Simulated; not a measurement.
CH₆BFO: several calculations on one system

Part 1: Relaxation

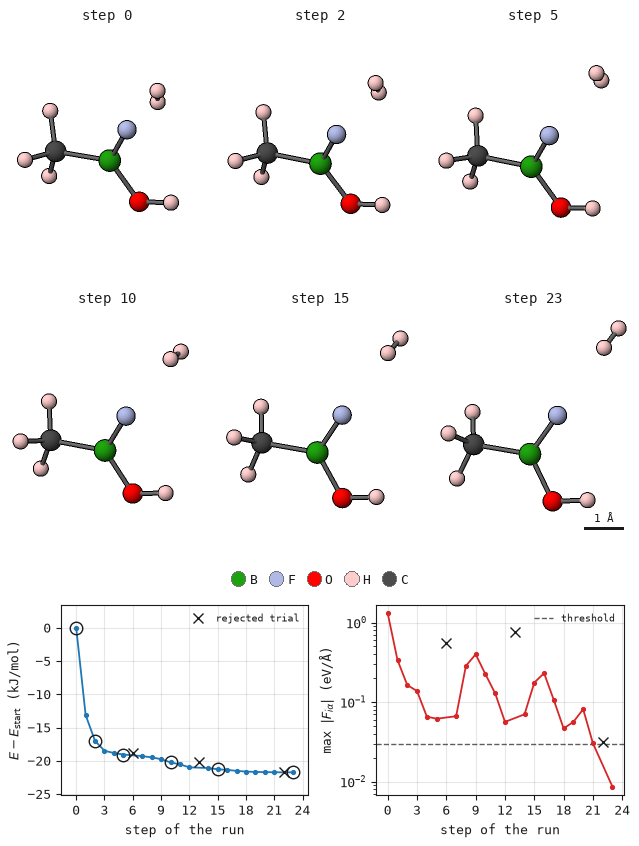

Frames of a relaxation of CH6BFO, marked on the history of the run. The picture is a ball-and-stick view, seen from a free direction.

The run was meant to prepare an end point of a later path (reaction) calculation, from a guessed geometry; whether the relaxed structure still is that end point isn't judged here.

Method: RKS PBE/6-31G* in the program.

The input:
```yaml
crystal:
  periodic: [false, false, false]
  atoms:
    - { symbol: B, position_ang: [-0.089345, -0.318631, -0.094448] }
    - { symbol: F, position_ang: [-0.016873, -0.52726, 1.230496] }
    - { symbol: O, position_ang: [1.062219, -0.39337, -0.832277] }
    - { symbol: H, position_ang: [1.826651, -0.58737, -0.252297] }
    - { symbol: C, position_ang: [-1.475503, -0.06883, -0.794026] }
    - { symbol: H, position_ang: [-2.080796, -0.994307, -0.769462] }
    - { symbol: H, position_ang: [-2.067361, 0.698683, -0.266705] }
    - { symbol: H, position_ang: [-1.363016, 0.230044, -1.847633] }
    - { symbol: H, position_ang: [0.339478, 1.94516, 0.577718] }
    - { symbol: H, position_ang: [0.220846, 1.589481, 1.182234] }
basis:
  gaussian: { orbitals: "6-31G*" }
hamiltonian:
  xc: pbe
relax:
  f_tol: 0.03
  max_steps: 50
```

Command:
```bash
dft run input.yaml --threads 1 --pin off --max-ram 2048MiB --backend cpu --events-out ev --progress --plain --runs-dir out
```

Question: What happens along the run?

Answer: After 20 accepted moves (23 points after the start) the energy has fallen by 21.7 kJ/mol. The largest force component goes from 1.3 to 0.0086 eV/Å. The line search rejected the trial steps at points 6, 13, 22 of the run, counted from 0. The atom that moves furthest after the best rigid fit is H9 (1.74 Å). By element the largest moves are H 1.74 Å, O 0.57 Å, F 0.53 Å, C 0.34 Å, B 0.33 Å. Near-neighbour distances that change, for instance: H9–H10 0.711 → 0.751 Å, B1–F2 1.343 → 1.360 Å. From step 0 to 2: H9 moves most (0.38 Å), energy −17.0 kJ/mol. From step 2 to 5: H9 moves most (0.40 Å), energy −2.04 kJ/mol. From step 5 to 10: H9 moves most (0.34 Å), energy −1.18 kJ/mol. From step 10 to 15: H9 moves most (0.39 Å), energy −1.04 kJ/mol. From step 15 to 23: H9 moves most (0.32 Å), energy −0.46 kJ/mol.

Part 2: Relaxation

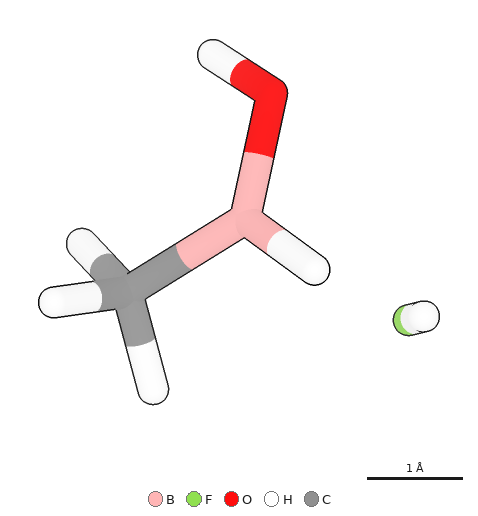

CH₆BFO, before the relaxation. The picture is a stick view, seen face on.

The run was meant to prepare an end point of a later path (reaction) calculation, from a guessed geometry; whether the relaxed structure still is that end point isn't judged here.

All numbers below come from an electronic-structure code, RKS PBE/6-31G*.

The input:
```yaml
crystal:
  periodic: [false, false, false]
  atoms:
    - { symbol: B, position_ang: [0.13601, 0.457959, -0.406746] }
    - { symbol: F, position_ang: [-0.295631, 0.25387, 2.069719] }
    - { symbol: O, position_ang: [1.289799, -0.266465, -0.521948] }
    - { symbol: H, position_ang: [1.102479, -1.171413, -0.846119] }
    - { symbol: C, position_ang: [-1.294517, -0.008087, -0.86886] }
    - { symbol: H, position_ang: [-1.39007, -1.101078, -1.004621] }
    - { symbol: H, position_ang: [-2.07325, 0.316811, -0.156807] }
    - { symbol: H, position_ang: [-1.537335, 0.467772, -1.840411] }
    - { symbol: H, position_ang: [0.320542, 1.585186, -0.027218] }
    - { symbol: H, position_ang: [0.098272, 1.039045, 1.736611] }
basis:
  gaussian: { orbitals: "6-31G*" }
hamiltonian:
  xc: pbe
relax:
  f_tol: 0.03
  max_steps: 50
output:
  orbitals: {}
```

Command:
```bash
dft run input.yaml --threads 1 --pin off --max-ram 2048MiB --backend cpu --events-out ev --progress --plain --runs-dir out
```

Predict the outcome.

Answer. The energy falls by 2.33 kJ/mol in 12 accepted moves (15 points after the start). The largest force component goes from 0.41 to 0.015 eV/Å. The line search rejected the trial steps at points 6, 7, 11 of the run, counted from 0. H7 moves most after the best rigid fit: 0.34 Å. By element the largest moves are H 0.34 Å, F 0.26 Å, O 0.09 Å, B 0.07 Å, C 0.04 Å. Near-neighbour distances that change, for instance: B1–H9 1.204 → 1.223 Å, F2–H10 0.939 → 0.951 Å. Bond angles that change, for instance: B1–C5–H7 111.4° → 108.3°.

The structure at the end:

```xyz
10

B     0.1689    0.4095   -0.4405
F    -0.3869    0.4704    2.1890
O     1.2978   -0.3526   -0.5040
H     1.0953   -1.2487   -0.8424
C    -1.2710   -0.0269   -0.8930
H    -1.3387   -1.0503   -1.3048
H    -1.9439    0.0351   -0.0177
H    -1.6766    0.6754   -1.6449
H     0.3871    1.5429   -0.0358
H     0.0245    1.1188    1.6279
```

After the run, drawn alike:

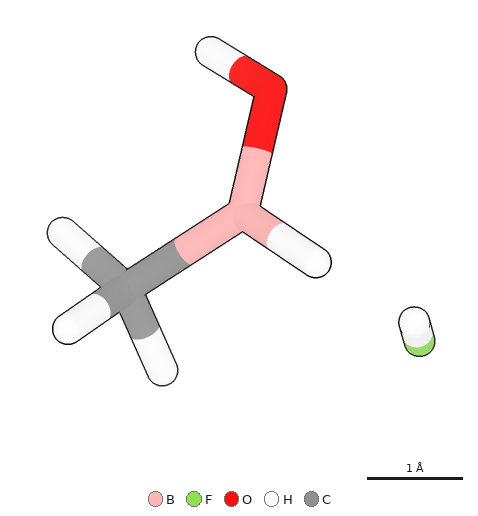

Part 3: Path

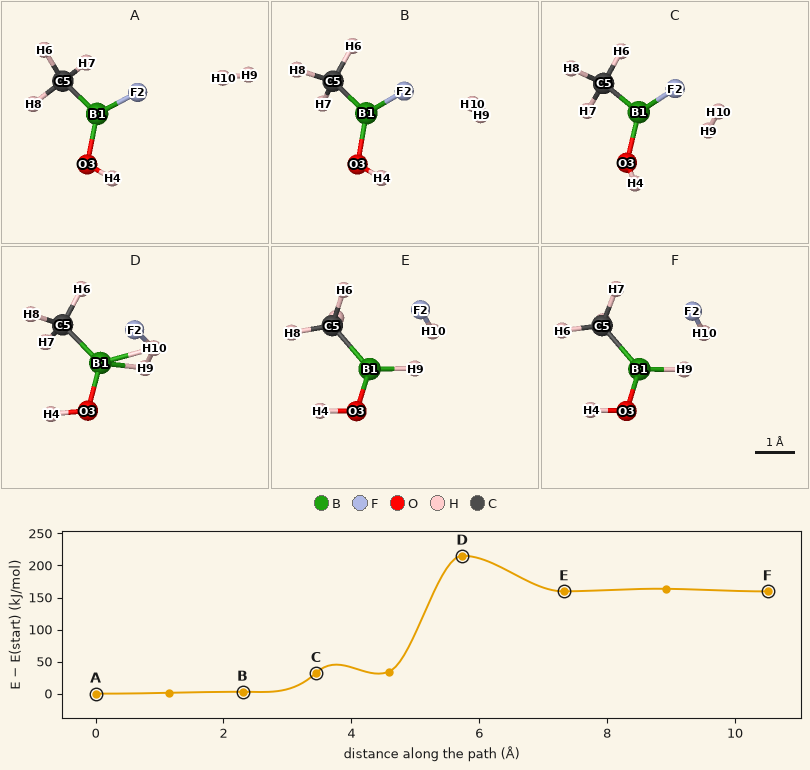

NEB run on CH₆BFO, made up at the start of CH$_{4}$BFO and H₂. Images are numbered from 0 (start) to 8 (end). Frames A to F are images 0, 2, 3, 5, 6, 8. A ball-and-stick model, seen at a tilt.

All numbers below come from an electronic-structure code, RKS PBE/6-31G*. Settings: 7 movable images; climbing image; force threshold 0.03 eV/Å; iteration limit 60; starting path through a guess of the saddle point.

Q: Describe the mechanism and the energy profile.

A: The path has more than one stage, and so few images may leave a stage unresolved. Breaking: B1–F2 (1.36 → 1.71 at the top → 2.69 Å), H9–H10 (0.75 → 1.03 at the top → 1.75 Å). Forming: B1–H9 (4.15 → 1.35 at the top → 1.22 Å), F2–H10 (2.47 → 1.18 at the top → 0.95 Å). Forward barrier 215.2 kJ/mol, backward barrier 55.7 kJ/mol, with image 5 at the top; the reaction energy is +159.6 kJ/mol. The band converged in 27 iterations. The largest component of the band force went from 16 to 0.025 eV/Å. The climbing image converged on the top of the path. Its vibrational analysis gives one imaginary mode (904i cm⁻¹), as a transition state must have.

Limits of the set-up: the start holds two separate molecules, 2.5 Å apart at their closest, whose relative position is a soft coordinate and is computed without a dispersion correction.

Cost: 6.1 min on 1 thread of Arm Neoverse V1, with other jobs on the host, peak memory 0.12 GiB.
